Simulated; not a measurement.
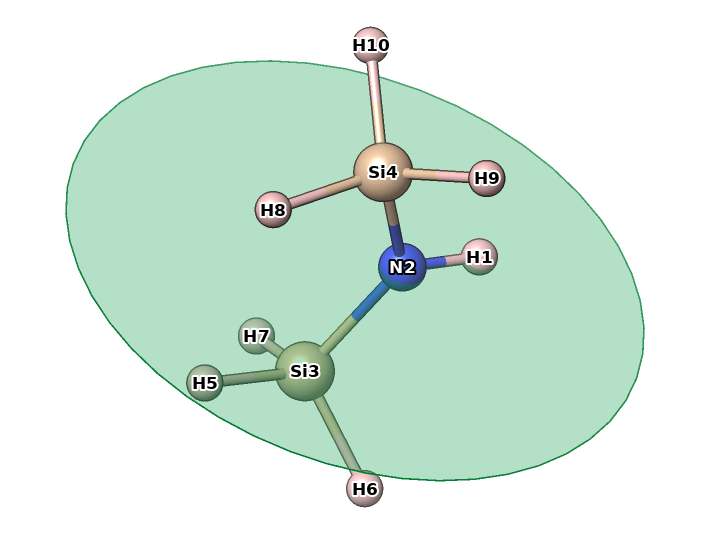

A disc through the centre of mass is drawn in. Depth is shown by fading: the farther an atom, the more it takes the colour of the background. The computed structure is the end point of a PBE0-D4/def2-TZVP optimisation.

> Is the plane of the disc a mirror plane of the structure?

Yes. The reflection leaves H1, N2 in place and moves Si3 ↔ Si4; H5 ↔ H8; H6 ↔ H9; H7 ↔ H10. The point group is Cs.

The PBE0-D4/def2-TZVP relaxation behind this (10 atoms in its input) took 26 s of wall time on 4 threads of AMD EPYC 7R13. The host was shared, and the program was a development build.
